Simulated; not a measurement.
# TiH2: from a guess to a relaxed structure

The task: take a trial cell of TiH2 to zero force and stress.

Method: DFT PBE, scalar-relativistic, plane waves, PAW.

3 further runs of the same task are left out: 2 that didn't finish, 1 set aside as unsound or not needed.

## (1) The structure to begin with

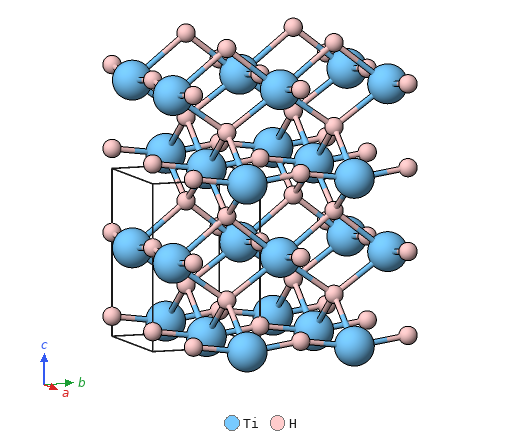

Start, viewed slightly off an axis; titanium blue, hydrogen pink. 2×2×2 cells are drawn. Atoms on the faces are drawn again on the opposite ones.

Structure file:

```
Ti H
1.0
     3.57363    0.00000    0.00000
     0.00000    3.57363    0.00000
     0.00000    0.00000    5.28042
Ti H
2 4
Direct
  0.00000 0.50000 0.07249
  0.50000 0.00000 0.57249
  0.00000 0.00000 0.61883
  0.00000 0.00000 0.11883
  0.50000 0.50000 0.83525
  0.50000 0.50000 0.33525
```

The cell is invented: random cell by space group and Wyckoff sites (P4_2mc, No. 105). Lengths come from tabulated atomic sizes and are only a guess.

## (2) Probe: one point on a coarse mesh

File input.yaml:

```yaml
crystal:
  lattice:
    - [3.57362735, 0.0, 0.0]
    - [0.0, 3.57362735, 0.0]
    - [0.0, 0.0, 5.28042475]
  atoms:
    - { symbol: Ti, position: [0.0, 0.5, 0.0724868] }
    - { symbol: Ti, position: [0.5, 0.0, 0.5724868] }
    - { symbol: H, position: [0.0, 0.0, 0.61883482] }
    - { symbol: H, position: [0.0, 0.0, 0.11883482] }
    - { symbol: H, position: [0.5, 0.5, 0.835245] }
    - { symbol: H, position: [0.5, 0.5, 0.335245] }
basis:
  ecutwfc: 420
kpoints:
  mp_grid: { grid: [6, 6, 4] }
hamiltonian:
  xc: pbe
scf:
  occupations: { method: gaussian, width: 0.1 }
  lower_state_search: "off"
output:
  forces: true
  stress: true
  eigenvalues: true
```

Started as:

```
> dft run input.yaml --threads 1 --pin off --max-ram 2560MiB --backend cpu --events-out ev --progress --plain --runs-dir out
```

What it wrote (excerpt; [...] marks lines left out):

```text
Warning: RAYON_NUM_THREADS=1 ignored (pool sized by the plan → 1); use --threads N
[...]
Pseudopotentials: kind: paw
Pseudopotential: Ti, paw, valence charge 12, recommended cutoff 420 eV (normal), Ti.paw
Pseudopotential: H, paw, valence charge 1, recommended cutoff 420 eV (normal), H.paw
Functional definition: PBE
[...]
Crystal: 6 atoms, lattice volume = 67.435 Å³
Basis set: ecut = 420 eV, 1293 PW (Γ), exchange–correlation on 48×48×72 points (8 copies of the dense FFT grid, shifted against one another)
Bands: 20, of which v1, the nominal top of the filled ones, is band 14 counted from 1 (13 counted from 0)
Symmetry: 8 space group operations
Space group: P42mc (ITA 105), of the structure as read, at distance tolerance 4.1e-5 Å
k-points: 30 of 144 (time reversal used)
[...]
SCF iter   1: F=—  HF=-5062.217790 eV  |F-HF|=—  |Δ(HF+E_count)|=         —  Δρ=9.66e-3  dr2=2.12e-2  ethr=1.77e-3  ⟨swp⟩=4.2  Hψ=2363  notcnv=0
[...]
SCF iter   7: F=-5062.220356 eV  HF=-5062.220356 eV  |F-HF|=2.56e-9  |Δ(HF+E_count)|=   1.99e-7  Δρ=5.51e-6  dr2=2.21e-8  ethr=3.57e-10  ⟨swp⟩=5.6  Hψ=1982  notcnv=0
[...]
SCF converged after 7 iterations
Free energy (F): -5062.220356 eV
[...]
E sigma→0 (E₀):  -5062.207271 eV
Entropy (-TS):   -0.026169 eV (-4.362 meV/atom)
Fermi energy:    6.522636 eV
[...]
--- Forces (eV/Å), atoms counted from 1 ---
  atom   1  Ti     0.00000000     0.00000000    -0.29584257
  atom   2  Ti     0.00000000     0.00000000    -0.29584257
  atom   3  H     -0.00000000     0.00000000     0.37017273
  atom   4  H      0.00000000     0.00000000     0.37017273
  atom   5  H      0.00000000     0.00000000    -0.07430949
  atom   6  H     -0.00000000     0.00000000    -0.07430949
[...]
--- Stress (GPa, compression-positive) ---
      -17.457801       0.000000       0.000000
        0.000000     -17.457801       0.000000
        0.000000       0.000000     -16.521766
  P = ⅓ Tr σ = -17.1458 GPa (-171.458 kbar)
--- Band table (eV; the first three rows and the last of 30) ---
  k-point 0: bands = ["-51.1727", "-51.1649", "-27.4632", "-27.4003", "-27.3928", "-27.3928", "-27.3234", "-27.3234", "-1.4303", "1.7151", "1.8967", "3.0440", "5.7568", "6.6792", "6.6792", "7.1281", "7.5397", "7.9075", "7.9270", "7.9270"]
[...]
```

Run time: 3.1 s. Hardware: 1 thread of Arm Neoverse V2, shared host; peak memory 0.33 GiB.

From the probe: pressure -17.1 GPa, largest force 0.37 eV/Å, gap on this mesh none (metal). A guess like this is first relaxed loosely on the coarse mesh.

## (3) Rough relaxation on the coarse mesh

Changes to input.yaml since step 2:

```diff
@@ -25 +25,6 @@
   eigenvalues: true
+relax:
+  adjacent_minimum: "off"
+  f_tol: 0.04
+  max_steps: 70
+  cell: { stress_tol: 0.4 }
```

Started as:

```
> dft run input.yaml --threads 1 --pin off --max-ram 2560MiB --backend cpu --events-out ev --progress --plain --runs-dir out
```

What it wrote:

```text
Warning: RAYON_NUM_THREADS=1 ignored (pool sized by the plan → 1); use --threads N
Engine: dft, aarch64-unknown-linux-gnu
Pseudopotentials: kind: paw
Pseudopotential: Ti, paw, valence charge 12, recommended cutoff 420 eV (normal), Ti.paw
Pseudopotential: H, paw, valence charge 1, recommended cutoff 420 eV (normal), H.paw
Functional definition: PBE
  parameter kappa = 0.804
  parameter beta = 0.06672455060314922
  exchange = pbe_x(kappa = kappa, mu = beta*pi^2/3)
  correlation = pbe_c(beta = beta)
Crystal: 6 atoms, lattice volume = 67.435 Å³
Basis set: ecut = 420 eV, 1293 PW (Γ), exchange–correlation on 48×48×72 points (8 copies of the dense FFT grid, shifted against one another)
Bands: 20, of which v1, the nominal top of the filled ones, is band 14 counted from 1 (13 counted from 0)
Symmetry: 8 space group operations
Space group: P42mc (ITA 105), of the structure as read, at distance tolerance 4.1e-5 Å
k-points: 30 of 144 (time reversal used)
Non-local potential: Ti, projectors of the file, l = 0: 3, l = 1: 2, l = 2: 3, l = 3: 1
Non-local potential: H, projectors of the file, l = 0: 2, l = 1: 1
PAW form: soft (Blöchl's): semilocal exchange-correlation on the pseudo side does not see the compensation charge
PAW one-centre angular grid: Ti, 590 points (default); XC on 64 Gauss nodes
PAW one-centre angular grid: H, 110 points (default); XC on 64 Gauss nodes
Initial density: superposition of atomic densities (neutral atoms: chi_scale 0, normalization atom), corrected by the library's trained network
Initial wavefunctions: pseudopotential atomic-orbital guess
Functional: x = pbe(κ = 0.804, μ = 0.2195149727645171), c = pbe(β = 0.06672455060314922)
SCF iter   1: F=—  HF=-5062.217790 eV  |F-HF|=—  |Δ(HF+E_count)|=         —  Δρ=9.66e-3  dr2=2.12e-2  ethr=1.77e-3  ⟨swp⟩=4.2  Hψ=2363  notcnv=0
preconditioner: auto → Kerker (q_TF=auto, 2.357 Å⁻¹)  [metal: Δε(μ)=0.055 eV  Ē_g=4.209 eV  σ=0.100 eV  W_gap=0.30  n_scr=14 (ndim 8)  ℏωp=15.7 eV  f_vac=0.000  D(μ)=5.10/eV (n_scr^D=50)]
SCF iter   2: F=—  HF=-5062.218474 eV  |F-HF|=—  |Δ(HF+E_count)|=   6.83e-4  Δρ=5.18e-3  dr2=6.48e-3  ethr=7.58e-5  ⟨swp⟩=1.0  Hψ=840  notcnv=0
SCF iter   3: F=—  HF=-5062.220160 eV  |F-HF|=—  |Δ(HF+E_count)|=   1.69e-3  Δρ=9.72e-4  dr2=4.65e-4  ethr=2.31e-5  ⟨swp⟩=1.0  Hψ=582  notcnv=0
SCF iter   4: F=—  HF=-5062.220283 eV  |F-HF|=—  |Δ(HF+E_count)|=   1.23e-4  Δρ=2.79e-4  dr2=5.78e-5  ethr=1.66e-6  ⟨swp⟩=2.2  Hψ=773  notcnv=0
SCF iter   5: F=—  HF=-5062.220355 eV  |F-HF|=—  |Δ(HF+E_count)|=   7.22e-5  Δρ=1.04e-4  dr2=5.32e-6  ethr=2.06e-7  ⟨swp⟩=2.4  Hψ=864  notcnv=0
SCF iter   6: F=—  HF=-5062.220356 eV  |F-HF|=—  |Δ(HF+E_count)|=   5.12e-7  Δρ=2.21e-5  dr2=3.34e-7  ethr=1.90e-8  ⟨swp⟩=2.4  Hψ=803  notcnv=0
SCF iter   7: F=-5062.220356 eV  HF=-5062.220356 eV  |F-HF|=2.56e-9  |Δ(HF+E_count)|=   1.99e-7  Δρ=5.51e-6  dr2=2.21e-8  ethr=3.57e-10  ⟨swp⟩=5.6  Hψ=1982  notcnv=0
SCF 1 converged in 7 iterations: F = -5062.220356 eV  dr2 = 2.21e-8
relax step   1: F+E_penalty+E_count = -5062.22035611 eV  Δ(F+E_penalty+E_count) = +0.000e0 eV  max|allowed force component| = 3.702e-1 eV/Å  Δτ_max = 0.0000 Å  P = -17.146 GPa  Ω = 67.435 Å³  (7 SCF iters, dr2 threshold 1.00e-7 eV, accepted)
Crystal: 6 atoms, lattice volume = 58.784 Å³
Basis set: ecut = 420 eV, 1141 PW (Γ), exchange–correlation on 48×48×72 points (8 copies of the dense FFT grid, shifted against one another)
Initial density: handed on by an earlier stage of this run
Initial wavefunctions: those handed on with the density
iter 1 solved again at ethr=4.01e-4 eV; its pass at ethr=3.10e-3 eV (dr2=1.12e-1 eV) is discarded
SCF iter   1: F=—  HF=-5063.191680 eV  |F-HF|=—  |Δ(HF+E_count)|=         —  Δρ=1.43e-2  dr2=1.17e-1  ethr=4.01e-4  ⟨swp⟩=1.0  Hψ=3359  notcnv=0
preconditioner: auto → Kerker (q_TF=auto, 2.411 Å⁻¹)  [metal: Δε(μ)=0.044 eV  Ē_g=4.869 eV  σ=0.100 eV  W_gap=0.24  n_scr=14 (ndim 8)  ℏωp=16.8 eV  f_vac=0.000  D(μ)=3.98/eV (n_scr^D=36)]
SCF iter   2: F=—  HF=-5063.162779 eV  |F-HF|=—  |Δ(HF+E_count)|=   2.89e-2  Δρ=5.72e-3  dr2=1.72e-2  ethr=4.01e-4  ⟨swp⟩=2.0  Hψ=925  notcnv=0
SCF iter   3: F=—  HF=-5063.158564 eV  |F-HF|=—  |Δ(HF+E_count)|=   4.21e-3  Δρ=1.80e-3  dr2=1.81e-3  ethr=6.14e-5  ⟨swp⟩=2.0  Hψ=749  notcnv=0
SCF iter   4: F=—  HF=-5063.158323 eV  |F-HF|=—  |Δ(HF+E_count)|=   2.40e-4  Δρ=3.90e-4  dr2=9.83e-5  ethr=6.46e-6  ⟨swp⟩=2.0  Hψ=719  notcnv=0
SCF iter   5: F=—  HF=-5063.158307 eV  |F-HF|=—  |Δ(HF+E_count)|=   1.63e-5  Δρ=8.37e-5  dr2=3.98e-6  ethr=3.51e-7  ⟨swp⟩=2.0  Hψ=741  notcnv=0
SCF iter   6: F=-5063.158308 eV  HF=-5063.158308 eV  |F-HF|=2.53e-8  |Δ(HF+E_count)|=   1.12e-6  Δρ=2.01e-5  dr2=2.47e-7  ethr=2.14e-9  ⟨swp⟩=6.0  Hψ=2433  notcnv=0
SCF 2 converged in 6 iterations: F = -5063.158308 eV  dr2 = 2.47e-7
relax step   2: F+E_penalty+E_count = -5063.15830809 eV  Δ(F+E_penalty+E_count) = -9.380e-1 eV  max|allowed force component| = 8.205e-1 eV/Å  Δτ_max = 0.0518 Å  P = -13.150 GPa  Ω = 58.784 Å³  energy of the carried Pulay correction = +6.906e-3 eV  (6 SCF iters, dr2 threshold 6.00e-7 eV, accepted)
Crystal: 6 atoms, lattice volume = 51.326 Å³
Basis set: ecut = 420 eV, 1007 PW (Γ), exchange–correlation on 48×48×72 points (8 copies of the dense FFT grid, shifted against one another)
iter 1 solved again at ethr=5.58e-4 eV; its pass at ethr=3.10e-3 eV (dr2=1.56e-1 eV) is discarded
SCF iter   1: F=—  HF=-5064.207026 eV  |F-HF|=—  |Δ(HF+E_count)|=         —  Δρ=1.97e-2  dr2=1.58e-1  ethr=5.58e-4  ⟨swp⟩=1.0  Hψ=3426  notcnv=0
preconditioner: auto → Kerker (q_TF=auto, 2.466 Å⁻¹)  [metal: Δε(μ)=0.019 eV  Ē_g=5.467 eV  σ=0.100 eV  W_gap=0.11  n_scr=14 (ndim 8)  ℏωp=18.0 eV  f_vac=0.000  D(μ)=2.88/eV (n_scr^D=28)]
SCF iter   2: F=—  HF=-5064.172356 eV  |F-HF|=—  |Δ(HF+E_count)|=   3.47e-2  Δρ=9.55e-3  dr2=3.58e-2  ethr=5.58e-4  ⟨swp⟩=2.0  Hψ=918  notcnv=0
SCF iter   3: F=—  HF=-5064.163908 eV  |F-HF|=—  |Δ(HF+E_count)|=   8.45e-3  Δρ=2.39e-3  dr2=2.89e-3  ethr=1.28e-4  ⟨swp⟩=2.0  Hψ=931  notcnv=0
SCF iter   4: F=—  HF=-5064.163308 eV  |F-HF|=—  |Δ(HF+E_count)|=   6.00e-4  Δρ=5.55e-4  dr2=1.56e-4  ethr=1.03e-5  ⟨swp⟩=2.0  Hψ=712  notcnv=0
SCF iter   5: F=—  HF=-5064.163244 eV  |F-HF|=—  |Δ(HF+E_count)|=   6.45e-5  Δρ=1.19e-4  dr2=5.93e-6  ethr=5.57e-7  ⟨swp⟩=2.0  Hψ=758  notcnv=0
SCF iter   6: F=-5064.163245 eV  HF=-5064.163245 eV  |F-HF|=2.21e-8  |Δ(HF+E_count)|=   1.00e-6  Δρ=2.81e-5  dr2=3.41e-7  ethr=2.14e-9  ⟨swp⟩=5.6  Hψ=2632  notcnv=0
the search or the solves at the SCF's close seem to have found levels that the self-consistency loop had missed (the run counts 1). By its estimate they hold under 1e-12 electrons; where the run keeps them, the occupations were computed again with them
SCF 3 converged in 6 iterations: F = -5064.163245 eV  dr2 = 3.41e-7
relax step   3: F+E_penalty+E_count = -5064.16324487 eV  Δ(F+E_penalty+E_count) = -1.005e0 eV  max|allowed force component| = 1.422e0 eV/Å  Δτ_max = 0.1417 Å  P = -8.064 GPa  Ω = 51.326 Å³  energy of the carried Pulay correction = +1.367e-2 eV  (6 SCF iters, dr2 threshold 6.00e-7 eV, accepted)
[... 11 lines left out ...]
relax step   4: F+E_penalty+E_count = -5065.10552125 eV  Δ(F+E_penalty+E_count) = -9.423e-1 eV  max|allowed force component| = 1.294e0 eV/Å  Δτ_max = 0.1951 Å  P = -3.391 GPa  Ω = 46.239 Å³  energy of the carried Pulay correction = +1.880e-2 eV  (6 SCF iters, dr2 threshold 6.00e-7 eV, accepted)
[... 11 lines left out ...]
relax step   5: F+E_penalty+E_count = -5065.65664276 eV  Δ(F+E_penalty+E_count) = -5.511e-1 eV  max|allowed force component| = 6.667e-1 eV/Å  Δτ_max = 0.2000 Å  P = -2.435 GPa  Ω = 44.384 Å³  energy of the carried Pulay correction = +2.078e-2 eV  (6 SCF iters, dr2 threshold 6.00e-7 eV, accepted)
[... 11 lines left out ...]
relax step   6: F+E_penalty+E_count = -5065.79940826 eV  Δ(F+E_penalty+E_count) = -1.428e-1 eV  max|allowed force component| = 1.474e-2 eV/Å  Δτ_max = 0.1485 Å  P = +0.299 GPa  Ω = 43.128 Å³  energy of the carried Pulay correction = +2.216e-2 eV  (6 SCF iters, dr2 threshold 6.00e-7 eV, accepted)
[... 13 lines left out ...]
relax step   7: F+E_penalty+E_count = -5065.79976478 eV  Δ(F+E_penalty+E_count) = -3.565e-4 eV  max|allowed force component| = 4.181e-4 eV/Å  Δτ_max = 0.0030 Å  P = -0.051 GPa  Ω = 43.244 Å³  energy of the carried Pulay correction = +2.203e-2 eV  (6 SCF iters, dr2 threshold 5.32e-7 eV, accepted)
Basis set: ecut = 420 eV, 855 PW (Γ), exchange–correlation on 48×48×64 points (8 copies of the dense FFT grid, shifted against one another)
Initial wavefunctions: pseudopotential atomic-orbital guess (no wavefunctions were taken with the density)
iter 1 solved again at ethr=1.17e-7 eV; its pass at ethr=3.10e-3 eV (dr2=3.28e-5 eV) is discarded
SCF iter   1: F=—  HF=-5065.788075 eV  |F-HF|=—  |Δ(HF+E_count)|=         —  Δρ=8.65e-4  dr2=3.17e-5  ethr=1.17e-7  ⟨swp⟩=2.3  Hψ=3633  notcnv=0
preconditioner: auto → Kerker (q_TF=auto, 2.538 Å⁻¹)  [metal: Δε(μ)=0.015 eV  Ē_g=6.127 eV  σ=0.100 eV  W_gap=0.08  n_scr=14 (ndim 8)  ℏωp=19.6 eV  f_vac=0.000  D(μ)=2.86/eV (n_scr^D=36)]
SCF iter   2: F=—  HF=-5065.788205 eV  |F-HF|=—  |Δ(HF+E_count)|=   1.30e-4  Δρ=4.59e-4  dr2=9.33e-6  ethr=1.13e-7  ⟨swp⟩=2.9  Hψ=1027  notcnv=0
SCF iter   3: F=—  HF=-5065.788242 eV  |F-HF|=—  |Δ(HF+E_count)|=   3.70e-5  Δρ=5.31e-5  dr2=1.40e-7  ethr=3.33e-8  ⟨swp⟩=2.0  Hψ=780  notcnv=0
SCF iter   4: F=—  HF=-5065.788241 eV  |F-HF|=—  |Δ(HF+E_count)|=   1.07e-6  Δρ=4.00e-6  dr2=1.97e-9  ethr=4.99e-10  ⟨swp⟩=2.0  Hψ=974  notcnv=0
iter 5 did not close the SCF: its close was put off for the readings that it lacked (scf_convergence_deferred on its scf_iter line)
SCF iter   5: F=-5065.788241 eV  HF=-5065.788241 eV  |F-HF|=1.82e-12  |Δ(HF+E_count)|=   1.23e-8  Δρ=7.48e-7  dr2=1.63e-10  ethr=7.02e-12  ⟨swp⟩=2.0  Hψ=1021  notcnv=0
SCF iter   6: F=-5065.788241 eV  HF=-5065.788241 eV  |F-HF|=4.55e-12  |Δ(HF+E_count)|=  5.82e-11  Δρ=1.58e-7  dr2=4.47e-12  ethr=1.00e-12  ⟨swp⟩=2.0  Hψ=1716  notcnv=0
SCF 8 converged in 6 iterations: F = -5065.788241 eV  dr2 = 4.47e-12
relax step   8: F+E_penalty+E_count = -5065.78824074 eV  Δ(F+E_penalty+E_count) = +1.152e-2 eV  max|allowed force component| = 4.190e-4 eV/Å  Δτ_max = 0.0000 Å  P = -0.173 GPa  Ω = 43.244 Å³  stress off target by 3.07e-1 GPa  SCF on the basis re-selected at this cell (its energy is not comparable with the rows above)  (6 SCF iters)
basis re-selected at this cell: Δ(F+E_penalty+E_count) = +1.152e-2 eV, ΔP = -0.122 GPa vs the last step (what re-selecting the basis moved, of the pressure what is left beyond the Pulay correction that the steps carried, after the strain that the cell walked since its last selection, with what the two solves' SCF thresholds leave and, on support functions, any second-order correction that the steps lacked; it is no measure of the basis error at this ecutwfc). The dense FFT grid was sized anew with the basis: this SCF ran on 24×24×32 points, the steps before it on 24×24×36, so part of this shift can come from that change (see relax.cell in the input reference). This SCF's stress stands 3.07e-1 GPa from its target on what of the cell is left free (relax.cell.stress_tol is 4.00e-1 GPa) and its largest allowed force component is 4.19e-4 eV/Å (relax.f_tol is 4.00e-2 eV/Å): within both
SCF converged after 6 iterations
Free energy (F): -5065.788241 eV
Harris-Foulkes:  -5065.788241 eV  (|F-HF|=4.55e-12)
Internal energy: -5065.773933 eV  (E = F + TS)
E sigma→0 (E₀):  -5065.781087 eV
Entropy (-TS):   -0.014308 eV (-2.385 meV/atom)
Fermi energy:    12.026944 eV
--- Per-component energies (eV) ---
  E_band       = -347.348284
  E_kinetic    = 604.970779
  E_local      = -1761.652328  (includes V_loc(G=0)·N_el)
  E_nonlocal   = 20.855682
  E_hartree    = 713.939214
  E_xc         = -234.460999
  E_vxc        = -295.346064  (∫ρ·V_xc dr)
  E_paw        = -2097.184982  (= ΣΔE_a)
  E_vpaw       = -344.050109  (= ΣTr[D̂ρ^β])
  E_aug_tail   = -0.004680  (compensation charges beyond the density's cutoff)
  E_ewald      = -2312.236621
  E_smearing   = -0.014308  (= −TS)
  E_closure    = -0.000000  (closes the sum)
  Σ components = -5065.788241   (vs F -5065.788241, Δ=0.00e0)
--- Forces (eV/Å), atoms counted from 1 ---
  atom   1  Ti     0.00000000     0.00000000     0.00007529
  atom   2  Ti     0.00000000     0.00000000     0.00007529
  atom   3  H      0.00000000     0.00000000     0.00034369
  atom   4  H      0.00000000     0.00000000     0.00034369
  atom   5  H      0.00000000     0.00000000    -0.00041898
  atom   6  H      0.00000000    -0.00000000    -0.00041898
  max |Σ_I F_I| component: 1.23e-8 eV/Å
--- Stress (GPa, compression-positive) ---
       -0.106731      -0.000000      -0.000000
       -0.000000      -0.106731       0.000000
       -0.000000       0.000000      -0.306508
  P = ⅓ Tr σ = -0.1733 GPa (-1.733 kbar)
--- Band table (eV; the first three rows and the last of 30) ---
  k-point 0: bands = ["-45.2179", "-45.1481", "-21.7024", "-21.4015", "-21.4015", "-21.3172", "-21.2871", "-21.2871", "1.4566", "6.3118", "6.3671", "8.9658", "11.5887", "11.8377", "11.8377", "12.5114", "13.3017", "13.6935", "14.4137", "14.4137"]
  k-point 1: bands = ["-45.2077", "-45.1583", "-21.6487", "-21.3849", "-21.3849", "-21.3765", "-21.3039", "-21.3039", "1.9383", "5.1099", "6.6913", "9.6156", "10.0409", "12.0859", "12.0859", "12.8471", "13.7955", "13.8074", "13.8074", "14.3174"]
  k-point 2: bands = ["-45.1830", "-45.1830", "-21.5153", "-21.5153", "-21.3445", "-21.3445", "-21.3445", "-21.3445", "3.2740", "3.2740", "7.8138", "7.8138", "11.6150", "11.6150", "12.8008", "12.8008", "12.8008", "12.8008", "14.0501", "14.0501"]
  k-point 29: bands = ["-45.1374", "-45.1374", "-21.5644", "-21.5644", "-21.5644", "-21.5644", "-21.4412", "-21.4412", "6.3960", "6.3960", "6.3960", "6.3960", "9.8871", "9.8871", "12.8496", "12.8496", "14.5769", "14.5769", "15.9130", "15.9130"]
--- Relaxed structure (7 steps of the walk, 7 accepted, 1 SCFs on fresh bases) ---
  F+E_penalty+E_count = -5065.78824074 eV   max|allowed force component| = 4.190e-4 eV/Å   (the final SCF, on the basis selected at the relaxed cell)
  cell:  # Å, volume = 43.2438 Å³
    - [3.0789455927030422, 1.3527283992355176e-33, -2.5363657485665958e-33]
    - [1.3527283992355176e-33, 3.0789455927030422, 0.0]
    - [-3.747757435811915e-33, 0.0, 4.561630515771452]
  atoms:
    - { symbol: Ti, position: [1.0918917761275686e-33, 0.5000000000000001, 0.00885411385557692] }
    - { symbol: Ti, position: [0.5000000000000001, -2.721268176203382e-67, 0.5088541138555769] }
    - { symbol: H, position: [1.1996774938738377e-33, -1.3177747429038154e-82, 0.7588378813589389] }
    - { symbol: H, position: [-3.0932255457392806e-34, -6.588873714519077e-83, 0.2588378813589389] }
    - { symbol: H, position: [0.5000000000000001, 0.5000000000000001, 0.7588746247854845] }
    - { symbol: H, position: [0.5000000000000001, 0.5000000000000001, 0.25887462478548423] }
```

Run time: 29 s. Hardware: 1 thread of Arm Neoverse V2, shared host; peak memory 0.35 GiB.

Step by step:

| step | E - E(step 1) (eV/cell) | largest force component (eV/Å) | pressure (GPa) | volume (Å³) |
| --- | --- | --- | --- | --- |
| 1 | 0.0000 | 0.3702 | -17.15 | 67.44 |
| 2 | -0.9380 | 0.8205 | -13.15 | 58.78 |
| 3 | -1.9429 | 1.4216 | -8.06 | 51.33 |
| 4 | -2.8852 | 1.2935 | -3.39 | 46.24 |
| 5 | -3.4363 | 0.6667 | -2.44 | 44.38 |
| 6 | -3.5791 | 0.0147 | 0.30 | 43.13 |
| 7 | -3.5794 | 0.0004 | -0.05 | 43.24 |
| 8 | -3.5679 | 0.0004 | -0.17 | 43.24 |

Step 1 is the start. Step 8 repeats the geometry before it on a plane-wave basis chosen anew for that cell, so its energy need not be comparable with the rows above.

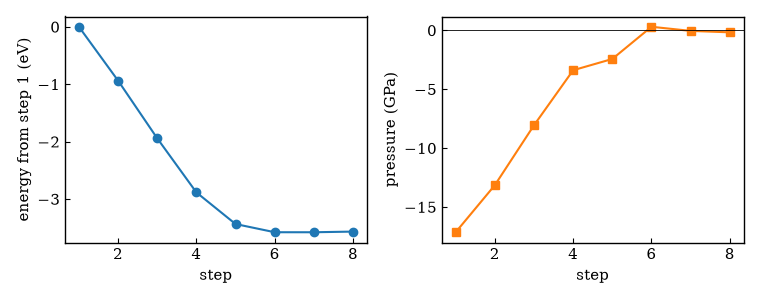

Energy and pressure along the relaxation.

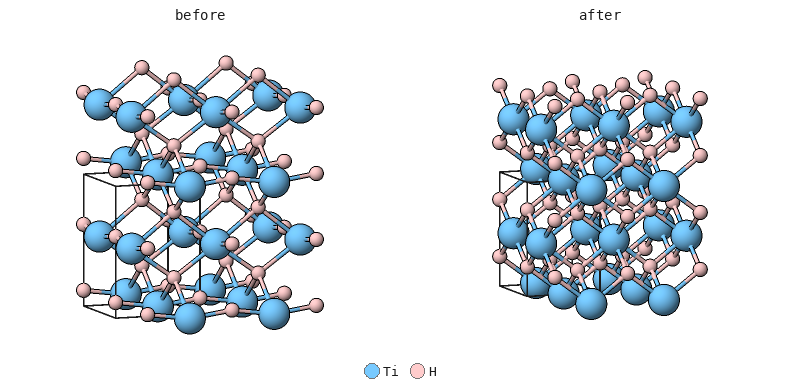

The structure before (left) and after (right) the relaxation, drawn at the same scale.

|  | before | after | change |
| --- | --- | --- | --- |
| a (Å) | 3.574 | 3.079 | -13.8 % |
| b (Å) | 3.574 | 3.079 | -13.8 % |
| c (Å) | 5.280 | 4.562 | -13.6 % |
| volume (Å³/atom) | 11.24 | 7.21 | -35.9 % |
| shortest distance (Å) | 1.803 | 1.916 | +6.2 % |
| space group (0.01 Å) | P4_2mc | I4/mmm | changed |

(Part 1 of 2 ends here.)
